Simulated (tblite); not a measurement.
## Geometry relaxation, with input and output: C₃H₅B (part 1 of 2)

System: C₃H₅B.
Method: GFN1-xTB, R-SCC (tblite 0.8.0).

The geometry comes from this level: GFN2-xTB.

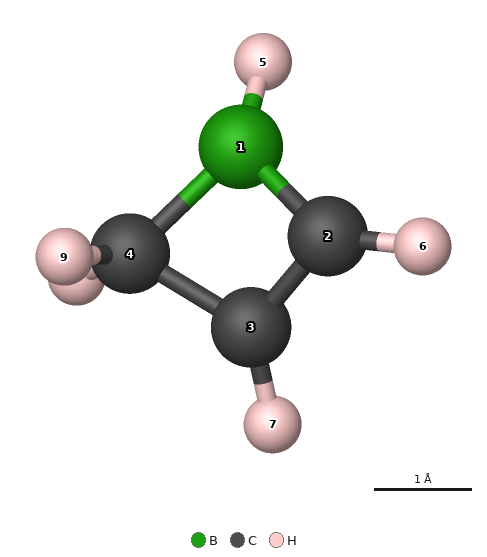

Figure 1. The structure as given in the input (ball-and-stick view, seen at a tilt; atoms are numbered from 1 in the order of the input). Bond lengths as drawn: B–C 1.51 to 1.60 Å, B–H 1.16 Å, C–C 1.36 to 1.49 Å and C–H 1.08 to 1.09 Å.

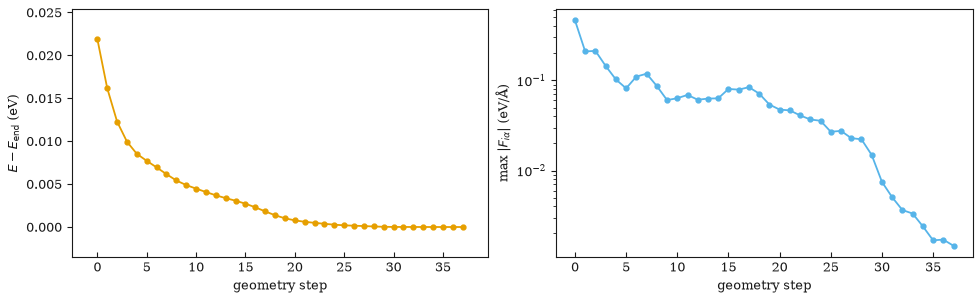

Figure 2. Progress of the relaxation, step by step (steps are counted from 0).

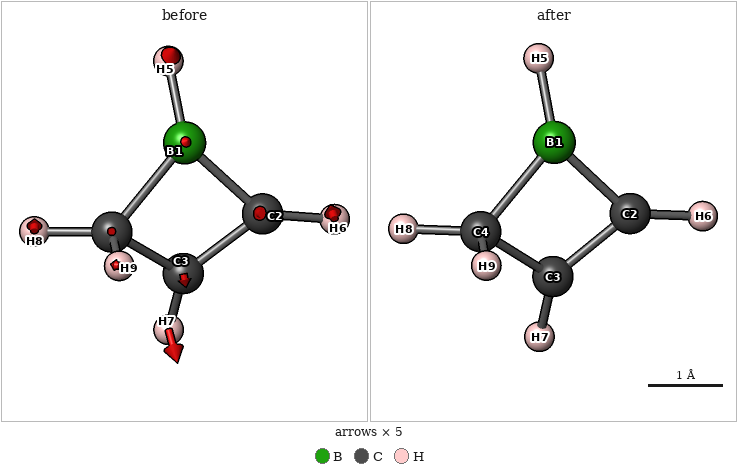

Figure 3. Before (left) and after (right) the relaxation, at one scale (ball-and-stick view, seen at a tilt). The red arrows give the displacements, magnified 5 times. Over 37 geometry steps the energy falls by 0.022 eV. Largest force component: 0.46 eV/Å at the start, 0.0015 eV/Å at the end. The atom that moves furthest after the best rigid fit is H7 (0.11 Å). Largest moves by element: H 0.11 Å, C 0.04 Å, B 0.03 Å. Among the contacts that change: B1–H5 1.164 → 1.181 Å, C3–C4 1.494 → 1.511 Å, B1–C2 1.508 → 1.513 Å. Among the angles that change: B1–C2–C3 82.3° → 84.9°, B1–C4–C3 75.2° → 77.3°, B1–C2–H6 144.2° → 142.1°. (Atoms are counted from 1 in the order of the input.)

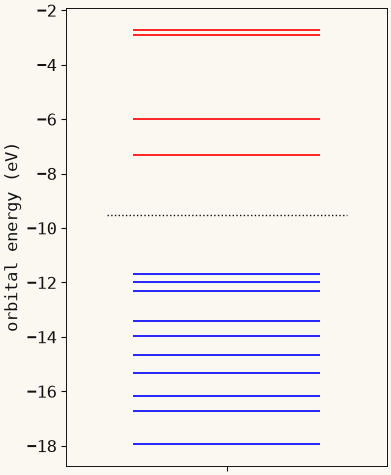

Figure 4. Orbital energies near the frontier; the dotted line parts filled from empty levels, and levels within 0.02 eV of each other stand side by side. Highest filled −11.71 eV, lowest empty −7.32 eV, 4.39 eV apart.

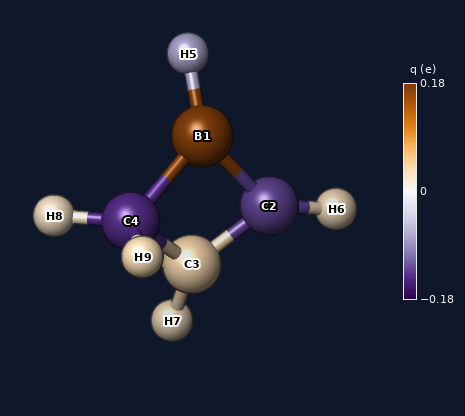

Figure 5. Mulliken charges, as the colour of each atom (ball-and-stick view, seen at a tilt; atoms are numbered from 1 in the order of the input). By element: B +0.17, C −0.14 to +0.04 and H −0.07 to +0.04 e.

The input that produced these results follows, with the program's output.

**Input (calc.py)**
```python
import json
import numpy as np
from tblite.interface import Calculator
from tblite.interface import symbols_to_numbers
from scipy.optimize import minimize

symbols = list(map(str, np.loadtxt("start.xyz", skiprows=2, usecols=0, dtype=str, ndmin=1)))
numbers = np.array(symbols_to_numbers(symbols))
positions = np.loadtxt("start.xyz", skiprows=2, usecols=(1, 2, 3), ndmin=2) / 0.529177210903

calculator = Calculator("GFN1-xTB", numbers, positions, charge=0, uhf=0)
calculator.set("verbosity", 0)
calculator.set("accuracy", 0.01)
last, frames, energies, grads = [None], [], [], []

def fun(x):
    calculator.update(x.reshape(-1, 3))
    last[0] = calculator.singlepoint(last[0])
    return float(last[0].get('energy')), last[0].get('gradient').ravel()

def show(x):
    e, g = fun(x)
    frames.append(x.reshape(-1, 3).tolist())
    energies.append(e)
    grads.append(g.reshape(-1, 3).tolist())
    print(f"{len(energies) - 1:4d} {e:16.9f} {np.abs(g).max():12.3e} {np.linalg.norm(g):12.3e}")

print("step      energy/Eh       max grad     grad norm")
show(positions.ravel())
opt = minimize(fun, positions.ravel(), jac=True, method="BFGS", callback=show, options={"gtol": 3e-05, "maxiter": 500})
print("converged:", opt.success, "-", opt.message)
fun(opt.x)
res = last[0]
final = opt.x.reshape(-1, 3)
print("final geometry (angstrom)")
for s, p in zip(symbols, final * 0.529177210903):
    print(f"{s:<2} {p[0]:12.6f} {p[1]:12.6f} {p[2]:12.6f}")
print(f"E(total): {res.get('energy') * 2625.4996:.8f} kJ/mol")
eps = np.atleast_2d(res.get("orbital-energies")) * 27.211386
occ = np.atleast_2d(res.get("orbital-occupations"))
filled = occ.sum(axis=0) if eps.shape[0] == 1 else occ[0]
homo = np.nonzero(filled > 0.5)[0].max()
print("  MO   occupation   energy/eV")
for i in range(max(0, homo - 4), min(eps.shape[1], homo + 5)):
    print(f"{i + 1:4d} {filled[i]:10.4f} {eps[0, i]:12.4f}")
mu = res.get("dipole") * 2.541746
print(f"|mu|: {np.linalg.norm(mu):.4f} D, components " + " ".join(f"{c:.4f}" for c in mu))
q = res.get("charges")
print("Charges:", " ".join(f"{s}{i + 1}={c:+.4f}" for i, (s, c) in enumerate(zip(symbols, q))))
out = {k: np.asarray(res.get(k)).tolist() for k in ("energy", "gradient", "charges", "dipole", "orbital-energies", "orbital-occupations")}
out.update(symbols=symbols, positions=(positions * 0.529177210903).tolist(), final=final.tolist(), frames=frames, step_energies=energies, grads=grads, success=bool(opt.success))
json.dump(out, open("results.json", "w"))
```

**File start.xyz**
```
9

B     -0.763110     0.576060    -0.466250
C      0.534370     1.101400     0.095180
C      0.809910    -0.221550     0.205410
C     -0.558500    -0.815760     0.290710
H     -1.351440     0.837370    -1.436130
H      1.213070     1.935160     0.088350
H      1.745080    -0.758040     0.113870
H     -0.712860    -1.774740    -0.203680
H     -0.916530    -0.879900     1.312540
```

Launch command:
```bash
python calc.py
```

**Log**
```
step      energy/Eh       max grad     grad norm
   0    -10.363195863    9.038e-03    1.732e-02
   1    -10.363406342    4.076e-03    9.703e-03
   2    -10.363549208    4.138e-03    7.622e-03
   3    -10.363635302    2.814e-03    6.534e-03
   4    -10.363687443    1.993e-03    4.693e-03
   5    -10.363717176    1.588e-03    3.898e-03
   6    -10.363745299    2.144e-03    4.119e-03
   7    -10.363774299    2.308e-03    4.304e-03
   8    -10.363801422    1.686e-03    3.728e-03
   9    -10.363821061    1.176e-03    3.030e-03
  10    -10.363836214    1.233e-03    2.897e-03
  11    -10.363850862    1.342e-03    2.978e-03
  12    -10.363864856    1.187e-03    2.809e-03
  13    -10.363876953    1.222e-03    2.526e-03
  14    -10.363888091    1.230e-03    2.559e-03
  15    -10.363900716    1.563e-03    2.897e-03
  16    -10.363916346    1.536e-03    3.192e-03
  17    -10.363933824    1.636e-03    3.149e-03
  18    -10.363950302    1.389e-03    2.829e-03
  19    -10.363963291    1.050e-03    2.453e-03
  20    -10.363972241    9.224e-04    2.050e-03
  21    -10.363978271    9.042e-04    1.687e-03
  22    -10.363982798    7.950e-04    1.533e-03
  23    -10.363986925    7.168e-04    1.521e-03
  24    -10.363990693    6.933e-04    1.386e-03
  25    -10.363993368    5.233e-04    1.083e-03
  26    -10.363995068    5.355e-04    9.207e-04
  27    -10.363996578    4.450e-04    9.650e-04
  28    -10.363998305    4.318e-04    9.996e-04
  29    -10.363999702    2.891e-04    7.459e-04
  30    -10.364000288    1.455e-04    3.645e-04
  31    -10.364000439    9.819e-05    2.248e-04
  32    -10.364000512    7.070e-05    2.034e-04
  33    -10.364000586    6.481e-05    1.751e-04
  34    -10.364000628    4.666e-05    1.134e-04
  35    -10.364000644    3.275e-05    7.403e-05
  36    -10.364000653    3.329e-05    7.093e-05
  37    -10.364000664    2.831e-05    8.008e-05
converged: True - Optimization terminated successfully.
final geometry (angstrom)
B     -0.781724     0.587359    -0.450138
C      0.553599     1.084480     0.059084
C      0.840764    -0.231694     0.231448
C     -0.552060    -0.816079     0.275059
H     -1.417406     0.871242    -1.404622
H      1.210674     1.939603     0.030148
H      1.780398    -0.773135     0.213681
H     -0.713505    -1.760094    -0.249836
H     -0.920750    -0.901683     1.295178
E(total): -27210.67959732 kJ/mol
  MO   occupation   energy/eV
   6     2.0000     -13.9727
   7     2.0000     -13.4090
   8     2.0000     -12.3085
   9     2.0000     -11.9936
  10     2.0000     -11.7069
  11     0.0000      -7.3225
  12     0.0000      -5.9786
  13     0.0000      -2.8916
  14     0.0000      -2.7097
|mu|: 1.1802 D, components 0.9715 -0.6534 0.1493
Charges: B1=+0.1740 C2=-0.1283 C3=+0.0402 C4=-0.1401 H5=-0.0727 H6=+0.0329 H7=+0.0322 H8=+0.0267 H9=+0.0351
```

**Trajectory as extended XYZ (Å, eV, eV/Å), 23 of the 38 frames kept, from step=0 to step=37**
```
9
Properties=species:S:1:pos:R:3:forces:R:3 step=0 energy=-281.99692
B    -0.7631    0.5761   -0.4662    0.0057   0.0150   0.4343
C     0.5344    1.1014    0.0952   -0.1103   0.1200  -0.1115
C     0.8099   -0.2215    0.2054    0.4647  -0.2278   0.1621
C    -0.5585   -0.8158    0.2907   -0.2112  -0.0701  -0.1599
H    -1.3514    0.8374   -1.4361   -0.1703   0.0729  -0.3196
H     1.2131    1.9352    0.0883   -0.0052   0.1431  -0.0367
H     1.7451   -0.7580    0.1139    0.1056  -0.0724   0.0268
H    -0.7129   -1.7747   -0.2037   -0.0467  -0.0428  -0.0760
H    -0.9165   -0.8799    1.3125   -0.0323   0.0620   0.0805
9
Properties=species:S:1:pos:R:3:forces:R:3 step=2 energy=-282.00654
B    -0.7651    0.5770   -0.4563   -0.2128   0.0658  -0.0114
C     0.5336    1.1017    0.0928    0.1508  -0.0601  -0.0002
C     0.8190   -0.2243    0.2101   -0.0108   0.0222   0.0917
C    -0.5627   -0.8173    0.2874    0.0596   0.0021   0.0372
H    -1.3555    0.8391   -1.4438   -0.0071   0.0075  -0.0069
H     1.2124    1.9394    0.0872   -0.0791   0.0629  -0.0386
H     1.7501   -0.7612    0.1146    0.1678  -0.0962   0.0315
H    -0.7146   -1.7763   -0.2063   -0.0660  -0.0341  -0.0794
H    -0.9173   -0.8781    1.3142   -0.0024   0.0299  -0.0239
9
Properties=species:S:1:pos:R:3:forces:R:3 step=3 energy=-282.00888
B    -0.7694    0.5784   -0.4526   -0.1447   0.0734  -0.0815
C     0.5358    1.1008    0.0919    0.0953  -0.1073  -0.0059
C     0.8224   -0.2250    0.2135   -0.0529   0.0134   0.0373
C    -0.5633   -0.8178    0.2868    0.1142   0.0151   0.0524
H    -1.3572    0.8399   -1.4468    0.0282  -0.0063   0.0799
H     1.2109    1.9421    0.0861   -0.0791   0.0406  -0.0378
H     1.7548   -0.7640    0.1153    0.0930  -0.0513   0.0523
H    -0.7164   -1.7775   -0.2086   -0.0581   0.0128  -0.0521
H    -0.9177   -0.8770    1.3145    0.0042   0.0095  -0.0446
9
Properties=species:S:1:pos:R:3:forces:R:3 step=5 energy=-282.01111
B    -0.7762    0.5820   -0.4501    0.0540   0.0098  -0.0074
C     0.5393    1.0971    0.0900   -0.0175  -0.0356  -0.0432
C     0.8259   -0.2268    0.2176    0.0185  -0.0468  -0.0276
C    -0.5608   -0.8180    0.2869    0.0513   0.0094  -0.0100
H    -1.3584    0.8407   -1.4475    0.0059   0.0044   0.0817
H     1.2067    1.9460    0.0836   -0.0740  -0.0112  -0.0333
H     1.7614   -0.7679    0.1184   -0.0158   0.0093   0.0802
H    -0.7199   -1.7775   -0.2123   -0.0290   0.0724  -0.0081
H    -0.9179   -0.8756    1.3135    0.0067  -0.0118  -0.0324
9
Properties=species:S:1:pos:R:3:forces:R:3 step=7 energy=-282.01267
B    -0.7779    0.5846   -0.4491    0.1187  -0.0699   0.0620
C     0.5413    1.0926    0.0864   -0.0235   0.0324  -0.0312
C     0.8288   -0.2301    0.2188    0.0554  -0.0026  -0.0393
C    -0.5564   -0.8176    0.2865   -0.0683   0.0023  -0.0420
H    -1.3589    0.8416   -1.4431   -0.0454   0.0257   0.0156
H     1.1995    1.9478    0.0800   -0.0274  -0.0145  -0.0281
H     1.7652   -0.7701    0.1252   -0.0128   0.0029   0.0749
H    -0.7240   -1.7734   -0.2155   -0.0055   0.0395  -0.0118
H    -0.9176   -0.8754    1.3109    0.0088  -0.0158   0.0000
9
Properties=species:S:1:pos:R:3:forces:R:3 step=8 energy=-282.01340
B    -0.7769    0.5848   -0.4481    0.0740  -0.0809   0.0351
C     0.5422    1.0905    0.0840    0.0029   0.0435  -0.0042
C     0.8309   -0.2317    0.2185    0.0350   0.0269  -0.0297
C    -0.5549   -0.8172    0.2858   -0.0867   0.0009  -0.0303
H    -1.3598    0.8425   -1.4400   -0.0558   0.0290   0.0016
H     1.1950    1.9485    0.0775    0.0127   0.0060  -0.0260
H     1.7671   -0.7713    0.1303    0.0079  -0.0100   0.0634
H    -0.7264   -1.7704   -0.2174   -0.0002   0.0010  -0.0261
H    -0.9173   -0.8756    1.3093    0.0100  -0.0164   0.0161
9
Properties=species:S:1:pos:R:3:forces:R:3 step=10 energy=-282.01435
B    -0.7739    0.5825   -0.4466   -0.0354  -0.0201  -0.0544
C     0.5439    1.0891    0.0811    0.0240   0.0168   0.0258
C     0.8341   -0.2326    0.2173   -0.0234   0.0262   0.0009
C    -0.5554   -0.8166    0.2842   -0.0146  -0.0096   0.0076
H    -1.3629    0.8445   -1.4354   -0.0416   0.0194   0.0144
H     1.1902    1.9499    0.0732    0.0634   0.0372  -0.0228
H     1.7700   -0.7733    0.1393    0.0177  -0.0137   0.0438
H    -0.7295   -1.7669   -0.2210   -0.0011  -0.0376  -0.0376
H    -0.9164   -0.8766    1.3079    0.0112  -0.0185   0.0225
```

The tblite run behind this (9 atoms in its input) took 0.9 s on one thread of Intel Xeon at 2.7 GHz. The host was shared, so the time is rough.
